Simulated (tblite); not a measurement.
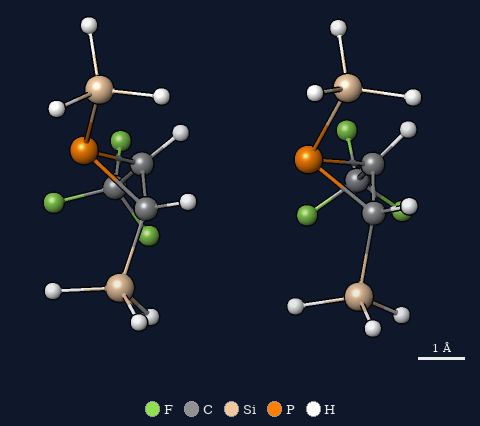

Two geometries of C3H8F3PSi2, drawn at one scale. One is the start of a relaxation, the other its converged end. A ball-and-stick model, seen from a free direction.

Computed with GFN2-xTB geometry optimisation, gas phase (tblite 0.8.0). 

### Which of the two is the end point?

The right one is the relaxed one. The atom that moves furthest after the best rigid fit is an F atom (0.62 Å). Largest moves by element: F 0.62 Å, H 0.57 Å, P 0.42 Å, C 0.33 Å, Si 0.27 Å. Some distances before and after: P–Si 2.179 → 2.254 Å, C–Si 1.837 → 1.904 Å, C–F 1.394 → 1.345 Å, C–C 1.530 → 1.491 Å. Bond angles that change, for instance: C–P–Si 122.9° → 98.1°, C–P–Si 112.2° → 101.0°, F–C–F 111.9° → 106.1°. After 76 geometry steps the energy has fallen by 0.750 eV. Cost: 0.6 s on 1 thread of Arm Neoverse V2 (shared host).
